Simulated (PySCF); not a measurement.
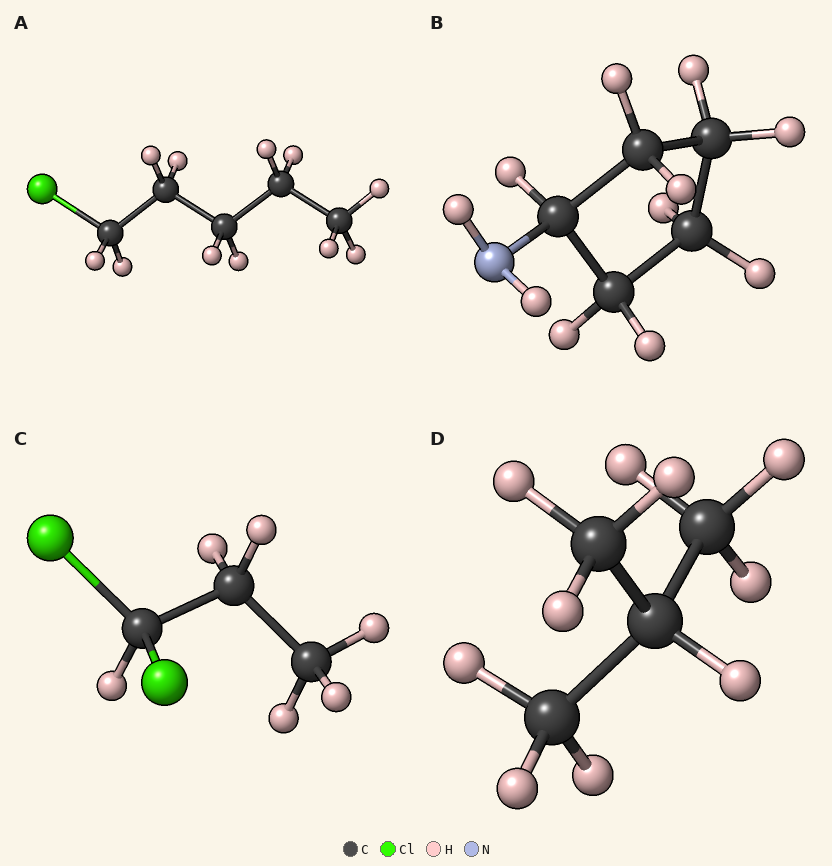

Figure drawn from computed geometries.

Q: Match each picture to its SMILES.
(1) CCCCCCl
(2) CC(C)C
(3) NC1CCCC1
(4) CCC(Cl)Cl

A: A is (1), B is (3), C is (4), D is (2).

Timing: 4 timed runs behind this (inputs of 11 to 17 atoms) needed 25 to 83 s of wall time each, on one thread of various AMD EPYC and Arm Neoverse processors. The hosts were shared, so the times are rough.
